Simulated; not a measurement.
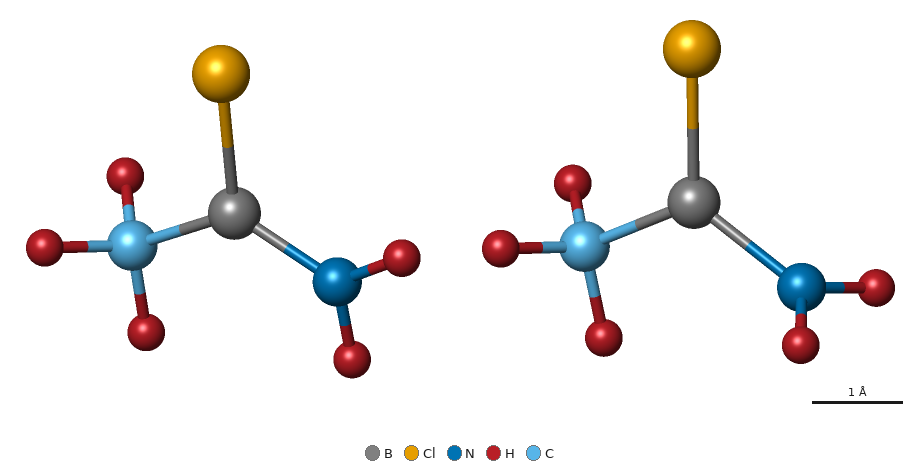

Two geometries of CH5BClN, drawn at one scale. One is the start of a relaxation, the other its converged end. The picture is a ball-and-stick view, seen at a tilt.

Level of theory: RKS PBE0-D4/6-31G. Set-up: no spin polarisation; force threshold 0.02 eV/Å; at most 40 steps.

**Which of the two is the end point?**

The left one is the relaxed one. The run prepares the start of a later molecular dynamics calculation, from a guessed geometry. After 9 accepted moves (10 points after the start) the energy has fallen by 37.8 kcal/mol. The largest force component goes from 2.1 to 0.018 eV/Å. The line search rejected the trial step at point 9 of the run, counted from 0. The largest move after the best rigid fit is that of an H atom, 1.19 Å. By element the largest moves are H 1.19 Å, Cl 0.42 Å, B 0.13 Å, C 0.09 Å, N 0.09 Å. Near-neighbour distances that change, for instance: B–N 1.550 → 1.392 Å, H–N 1.060 → 1.008 Å, B–C 1.600 → 1.561 Å, B–Cl 1.860 → 1.842 Å. Bond angles that change, for instance: N–B–C 120.0° → 125.1°, H–N–H 120.0° → 115.3°, Cl–B–N 120.0° → 116.3°. Among other motions, groups turn about B–N by about 90°.

Limits of the set-up: the basis has no polarisation functions, which atoms past neon need.

The PBE0-D4/6-31G relaxation behind this (9 atoms in its input) took 16 s of wall time on one thread of Intel Xeon 6975P-C (Granite Rapids), with a peak memory of 0.17 GiB. Launch command: `dft run input.yaml --threads 1 --pin off --max-ram 2048MiB --backend cpu --events-out ev --progress --plain --runs-dir out`. The host was shared with other jobs. The program was a development build.
